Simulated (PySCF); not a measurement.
C$_{23}$H$_{64}$Si$_{22}$: NMR shielding calculation

The run: NMR shielding calculation of C$_{23}$H$_{64}$Si$_{22}$. Method and program: GIAO KT3/pcSseg-1 NMR shielding, non-relativistic, gas phase (PySCF 2.14.0).

The geometry comes from this level: GFN2-xTB. Figures and captions count atoms from 1; the log counts them from 0 in places.

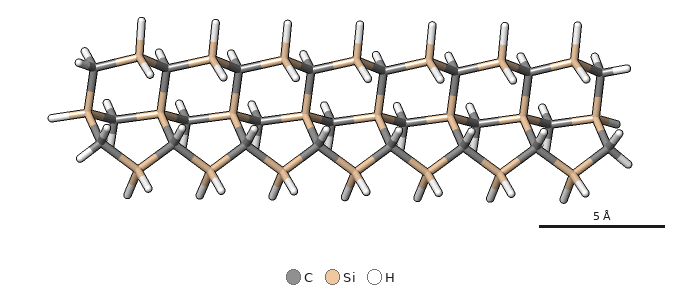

**Figure 1.** The structure (stick view, seen at a tilt).

### Input
```
{"job": {"kind": "nmr", "xc": "KT3", "basis": "pcSseg-1", "pop": false}, "charge": 0, "multiplicity": 1}
C     -3.118135    -1.341604    -1.324164
C     -6.236323    -1.328870    -1.313948
C     -9.357986    -1.320858    -1.306783
C     -1.557162    -0.595596     1.278952
Si    -1.556852    -0.504770    -0.628592
C     -4.670722    -0.594987     1.287753
Si    -4.670519    -0.498410    -0.619757
Si    -3.111664    -1.407233     1.991507
C     -7.786171    -0.580960     1.300238
Si    -7.788473    -0.484344    -0.611054
Si    -6.227433    -1.405968     1.996537
C    -10.902576    -0.570526     1.279800
Si   -10.915995    -0.487995    -0.621267
Si    -9.349333    -1.371910     2.022143
C     -1.556387     1.323915    -1.183701
C     -4.668697     1.331328    -1.171047
C     -7.781468     1.347412    -1.167365
C    -10.890836     1.325740    -1.193336
Si    -3.107757     2.249892    -0.620889
Si    -6.218002     2.261485    -0.608440
Si    -9.344847     2.283017    -0.645542
C      9.358186    -1.321162    -1.307135
C      6.236271    -1.329333    -1.313269
C      3.118640    -1.341882    -1.323398
C      0.000518    -1.345558    -1.327285
C     10.903238    -0.569847     1.279099
Si    10.916328    -0.487808    -0.622074
C      7.786747    -0.580106     1.300413
Si     7.788718    -0.484138    -0.611149
Si     9.350178    -1.371231     2.021896
C      4.670586    -0.594123     1.288268
Si     4.670583    -0.498453    -0.619054
Si     6.227569    -1.404292     1.997449
C      1.557472    -0.595387     1.279009
Si     1.557645    -0.504830    -0.628317
Si     3.111864    -1.406403     1.992097
Si     0.000201    -1.404297     1.988578
C     10.890635     1.326039    -1.194217
C      7.781482     1.347515    -1.168059
C      4.668612     1.330987    -1.171077
C      1.556468     1.323597    -1.183752
Si     9.344605     2.283474    -0.646477
Si     6.217954     2.261370    -0.609069
Si     3.107666     2.249794    -0.621514
Si     0.000195     2.245944    -0.628865
H     -3.121258    -1.290400    -2.410582
H     -3.119721    -2.396627    -1.063237
H     -6.239227    -1.278110    -2.400294
H     -6.240249    -2.384608    -1.056211
H     -9.358123    -1.273979    -2.393210
H     -9.358743    -2.375501    -1.044377
H     -1.557663     0.438103     1.630088
H     -4.667888     0.437597     1.642314
H     -3.107907    -1.293072     3.462327
H     -3.115050    -2.848837     1.683334
H     -7.773079     0.452108     1.653571
H     -6.229894    -1.302162     3.467730
H     -6.240032    -2.844779     1.676546
H    -11.774022    -1.117782     1.631045
H    -11.006037     0.438693     1.673982
H    -12.131635    -1.155109    -1.148505
H     -9.390607    -1.222516     3.488589
H     -9.370626    -2.816871     1.737957
H     -1.559359     1.325619    -2.275716
H     -4.672252     1.333296    -2.263171
H     -7.769063     1.340804    -2.259861
H    -10.957977     1.351937    -2.279319
H    -11.775461     1.841067    -0.825565
H     -3.106952     3.612066    -1.190334
H     -3.104544     2.412610     0.843725
H     -6.213979     3.624339    -1.175228
H     -6.220557     2.420765     0.856534
H     -9.371021     3.625230    -1.258566
H     -9.372884     2.479971     0.813137
H      9.357567    -1.273994    -2.393625
H      9.358822    -2.375813    -1.044351
H      6.239689    -1.279199    -2.399726
H      6.240678    -2.384961    -1.054723
H      3.122150    -1.291099    -2.409723
H      3.120330    -2.396824    -1.062572
H      0.000298    -1.296392    -2.413852
H      0.000042    -2.400334    -1.065203
H     11.774451    -1.117386     1.630517
H     11.006802     0.439559     1.672850
H     12.132561    -1.154220    -1.148814
H      7.774125     0.453253     1.653157
H      9.390834    -1.221796     3.488271
H      9.371947    -2.816117     1.737542
H      4.667656     0.438481     1.642583
H      6.229921    -1.299171     3.468818
H      6.240086    -2.843525     1.678591
H      1.557171     0.438355     1.629902
H      3.108901    -1.291945     3.462657
H      3.114904    -2.847913     1.684379
H      0.000563    -1.287498     3.459458
H      0.000019    -2.846548     1.682754
H     10.957961     1.352436    -2.280253
H     11.775104     1.841319    -0.825856
H      7.769358     1.340459    -2.260527
H      4.672038     1.332620    -2.263195
H      1.558852     1.325305    -2.275700
H      9.370612     3.625576    -1.259798
H      9.372685     2.480565     0.812149
H      6.213766     3.624133    -1.176118
H      6.220314     2.421072     0.855874
H      3.107098     3.611672    -1.191280
H      3.104472     2.413112     0.842905
H      0.000180     3.608153    -1.198167
H     -0.000063     2.408533     0.835685
```

The first line tells a small driver script what to run in PySCF; the rest is the geometry in Å.

Launched with:
```bash
OMP_NUM_THREADS=8 python <driver script> task.json out
```

### Output
```
start: PBE on a coarse grid of 92835 points
cycle   1  E = -7278.0337282041  dE =  4.468e+00  |g| = 2.133e+00  |ddm| = 1.084e+01
cycle   2  E = -7275.9134920110  dE =  2.120e+00  |g| = 3.404e+00  |ddm| = 6.085e+00
cycle   3  E = -7279.0775930601  dE = -3.164e+00  |g| = 5.474e-01  |ddm| = 5.015e+00
cycle   4  E = -7279.1743821538  dE = -9.679e-02  |g| = 1.440e-01  |ddm| = 1.309e+00
cycle   5  E = -7279.1794079499  dE = -5.026e-03  |g| = 5.099e-02  |ddm| = 2.603e-01
cycle   6  E = -7279.1800930992  dE = -6.851e-04  |g| = 1.995e-02  |ddm| = 9.937e-02
cycle   7  E = -7279.1802051654  dE = -1.121e-04  |g| = 3.336e-03  |ddm| = 3.394e-02
final grid: 746385 points
cycle   8  E = -7349.9482481551  dE = -1.778e-01  |g| = 5.690e-01  |ddm| = 1.481e+00
cycle   9  E = -7349.9596405549  dE = -1.139e-02  |g| = 2.800e-01  |ddm| = 5.595e-01
cycle  10  E = -7349.9649011710  dE = -5.261e-03  |g| = 5.148e-02  |ddm| = 2.503e-01
cycle  11  E = -7349.9656407525  dE = -7.396e-04  |g| = 9.344e-03  |ddm| = 7.192e-02
cycle  12  E = -7349.9656646775  dE = -2.393e-05  |g| = 2.854e-03  |ddm| = 2.267e-02
cycle  13  E = -7349.9656796169  dE = -1.494e-05  |g| = 8.181e-04  |ddm| = 6.113e-03
cycle  14  E = -7349.9656722972  dE =  7.320e-06  |g| = 2.424e-04  |ddm| = 1.590e-03
cycle  15  E = -7349.9656715502  dE =  7.469e-07  |g| = 1.122e-04  |ddm| = 5.469e-04
cycle  16  E = -7349.9656707554  dE =  7.949e-07  |g| = 1.872e-05  |ddm| = 2.162e-04
converged SCF energy = -7349.9656707554

GIAO shielding tensors (ppm)
atom      isotropic    diamagn.    paramagn.     s11        s22        s33       span
  0 C      173.707     272.787     -99.080    169.063    169.840    182.217     13.154
  1 C      173.739     268.203     -94.464    169.135    170.195    181.885     12.750
  2 C      180.756     256.265     -75.509    174.767    183.024    184.477      9.711
  3 C      190.000     281.115     -91.116    180.023    190.517    199.458     19.435
  4 Si     370.610     897.850    -527.240    365.017    370.618    376.194     11.178
  5 C      189.849     278.392     -88.543    179.863    190.531    199.152     19.289
  6 Si     370.353     894.999    -524.647    364.608    370.103    376.346     11.738
  7 Si     410.291     895.856    -485.566    372.982    405.909    451.981     78.999
  8 C      191.293     270.915     -79.622    184.031    192.139    197.708     13.677
  9 Si     369.821     887.834    -518.014    363.327    367.592    378.544     15.216
 10 Si     409.302     891.355    -482.054    371.163    405.314    451.428     80.265
 11 C      191.330     248.418     -57.087    184.515    189.473    200.003     15.488
 12 Si     384.636     872.901    -488.264    358.947    394.245    400.717     41.771
 13 Si     410.196     878.663    -468.467    377.297    402.483    450.808     73.511
 14 C      181.685     278.047     -96.362    174.394    183.554    187.106     12.711
 15 C      181.555     275.490     -93.934    174.212    183.263    187.191     12.978
 16 C      182.761     269.062     -86.301    177.452    182.278    188.552     11.100
 17 C      185.216     250.528     -65.312    175.204    186.058    194.388     19.184
 18 Si     412.632     895.899    -483.267    368.717    407.835    461.343     92.626
 19 Si     411.479     891.532    -480.053    367.298    406.686    460.452     93.154
 20 Si     411.790     879.827    -468.037    371.849    405.229    458.292     86.443
 21 C      180.733     256.292     -75.560    174.751    182.995    184.452      9.701
 22 C      173.713     268.156     -94.443    169.111    170.162    181.867     12.756
 23 C      173.737     272.788     -99.051    169.065    169.880    182.267     13.202
 24 C      173.719     274.047    -100.328    168.978    169.817    182.363     13.385
 25 C      191.320     248.435     -57.115    184.518    189.449    199.994     15.475
 26 Si     384.621     872.896    -488.275    358.936    394.164    400.764     41.828
 27 C      191.254     270.907     -79.654    183.979    192.110    197.672     13.693
 28 Si     369.765     887.845    -518.080    363.262    367.543    378.490     15.229
 29 Si     410.192     878.672    -468.480    377.296    402.503    450.776     73.480
 30 C      189.871     278.385     -88.514    179.882    190.575    199.156     19.274
 31 Si     370.396     894.993    -524.598    364.718    370.163    376.307     11.589
 32 Si     409.274     891.341    -482.067    371.090    405.349    451.383     80.293
 33 C      190.027     281.126     -91.099    180.052    190.537    199.491     19.440
 34 Si     370.668     897.852    -527.184    365.118    370.675    376.211     11.092
 35 Si     410.328     895.859    -485.531    373.042    405.926    452.017     78.976
 36 Si     410.208     897.112    -486.904    372.681    405.831    452.113     79.432
 37 C      185.199     250.513     -65.314    175.181    186.056    194.359     19.177
 38 C      182.762     269.059     -86.297    177.448    182.288    188.551     11.102
 39 C      181.562     275.487     -93.926    174.212    183.272    187.200     12.987
 40 C      181.717     278.041     -96.324    174.429    183.578    187.145     12.716
 41 Si     411.781     879.831    -468.050    371.858    405.210    458.275     86.417
 42 Si     411.493     891.536    -480.043    367.307    406.692    460.481     93.175
 43 Si     412.663     895.899    -483.236    368.741    407.857    461.390     92.649
 44 Si     412.667     897.133    -484.466    368.635    407.811    461.556     92.921
 45 H       31.928      46.557     -14.628     27.213     31.891     36.682      9.469
 46 H       31.592      46.367     -14.776     27.848     31.099     35.829      7.981
 47 H       31.934      42.419     -10.486     27.414     31.533     36.854      9.440
 48 H       31.577      42.146     -10.568     28.003     30.707     36.022      8.019
 49 H       32.003      31.753       0.249     27.889     29.999     38.120     10.231
 50 H       31.672      31.033       0.639     28.070     29.470     37.476      9.406
 51 H       31.877      51.052     -19.175     28.590     31.754     35.287      6.696
 52 H       31.870      48.342     -16.472     28.703     31.521     35.386      6.683
 53 H       27.318      39.947     -12.629     21.296     28.062     32.597     11.301
 54 H       27.722      41.952     -14.231     23.258     28.355     31.552      8.294
 55 H       31.935      41.303      -9.368     28.955     30.808     36.044      7.089
 56 H       27.315      35.917      -8.602     21.497     27.732     32.717     11.220
 57 H       27.699      37.840     -10.141     23.488     27.921     31.688      8.200
 58 H       31.676      10.159      21.518     25.657     27.884     41.489     15.832
 59 H       31.707      22.741       8.965     28.073     30.054     36.993      8.920
 60 H       26.655      18.800       7.856     23.007     23.333     33.626     10.619
 61 H       27.257      25.204       2.053     22.171     26.352     33.248     11.077
 62 H       27.646      27.003       0.643     23.890     26.566     32.483      8.593
 63 H       32.208      47.998     -15.790     27.036     32.321     37.267     10.231
 64 H       32.214      45.505     -13.291     27.158     32.142     37.341     10.183
 65 H       32.238      39.232      -6.994     27.529     31.488     37.695     10.166
 66 H       31.775      23.105       8.670     27.625     28.730     38.970     11.345
 67 H       31.924      11.661      20.263     26.964     27.929     40.878     13.914
 68 H       27.460      40.970     -13.510     21.157     28.236     32.987     11.830
 69 H       27.751      43.978     -16.227     25.094     28.889     29.270      4.176
 70 H       27.460      37.087      -9.627     21.371     27.908     33.101     11.730
 71 H       27.714      39.732     -12.018     25.283     28.349     29.510      4.227
 72 H       27.307      26.641       0.665     21.891     26.459     33.570     11.679
 73 H       27.609      28.867      -1.258     25.475     26.754     30.598      5.123
 74 H       32.000      31.756       0.244     27.887     29.999     38.113     10.226
 75 H       31.667      31.035       0.633     28.066     29.465     37.471      9.404
 76 H       31.931      42.415     -10.484     27.411     31.532     36.850      9.439
 77 H       31.575      42.135     -10.560     28.002     30.707     36.016      8.014
 78 H       31.932      46.561     -14.629     27.216     31.893     36.687      9.471
 79 H       31.595      46.371     -14.776     27.850     31.100     35.834      7.984
 80 H       31.931      47.750     -15.819     27.167     31.980     36.647      9.480
 81 H       31.595      47.584     -15.989     27.805     31.197     35.784      7.979
 82 H       31.676      10.162      21.514     25.656     27.885     41.487     15.831
 83 H       31.706      22.743       8.963     28.072     30.055     36.992      8.920
 84 H       26.654      18.797       7.858     23.004     23.333     33.625     10.620
 85 H       31.932      41.295      -9.363     28.954     30.804     36.038      7.084
 86 H       27.258      25.205       2.053     22.171     26.353     33.250     11.079
 87 H       27.647      27.014       0.632     23.892     26.565     32.482      8.590
 88 H       31.871      48.340     -16.469     28.703     31.521     35.389      6.686
 89 H       27.311      35.906      -8.595     21.494     27.727     32.712     11.218
 90 H       27.697      37.831     -10.135     23.483     27.921     31.686      8.203
 91 H       31.879      51.054     -19.175     28.592     31.755     35.290      6.698
 92 H       27.321      39.952     -12.630     21.299     28.064     32.601     11.303
 93 H       27.725      41.952     -14.227     23.260     28.358     31.556      8.295
 94 H       27.316      41.088     -13.772     21.245     28.150     32.553     11.308
 95 H       27.724      43.125     -15.401     23.201     28.465     31.506      8.305
 96 H       31.772      23.091       8.681     27.622     28.726     38.968     11.346
 97 H       31.923      11.656      20.268     26.964     27.931     40.874     13.910
 98 H       32.238      39.239      -7.001     27.530     31.487     37.696     10.166
 99 H       32.215      45.505     -13.290     27.159     32.145     37.342     10.183
100 H       32.210      47.996     -15.786     27.037     32.322     37.272     10.235
101 H       27.306      26.643       0.663     21.892     26.458     33.569     11.678
102 H       27.609      28.870      -1.261     25.476     26.755     30.597      5.121
103 H       27.460      37.089      -9.629     21.370     27.909     33.100     11.730
104 H       27.714      39.733     -12.019     25.283     28.349     29.510      4.226
105 H       27.462      40.973     -13.511     21.158     28.238     32.990     11.832
106 H       27.753      43.978     -16.225     25.095     28.891     29.273      4.178
107 H       27.463      42.059     -14.596     21.112     28.318     32.960     11.849
108 H       27.757      45.192     -17.435     25.057     29.016     29.198      4.141
```

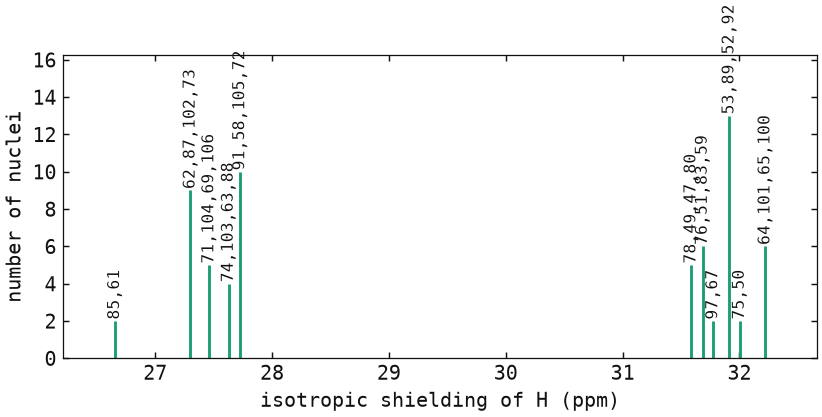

**Figure 2.** Isotropic shieldings of the hydrogen nuclei in this fixed geometry, labelled by atom number; shielding grows to the right, so chemical shift grows to the left. The least shielded is H85 (26.7 ppm), the most shielded H99 (32.2 ppm).

### Summary

- outcome: converged
- total energy: −7349.965671 hartree
- HOMO: −5.73 eV
- LUMO: −0.91 eV
- dipole moment: 4.91 D
- isotropic shielding, C: 173.7 to 191.3 ppm
- isotropic shielding, Si: 369.8 to 412.7 ppm
- isotropic shielding, H: 26.7 to 32.2 ppm
- hardware: 8 CPU threads, shared host
- wall time: 88 s (CPU time 8.1 min)
- peak memory: 5.1 GiB

Hardware: 8 threads of Intel Xeon 6975P-C. The machine was shared with other jobs.
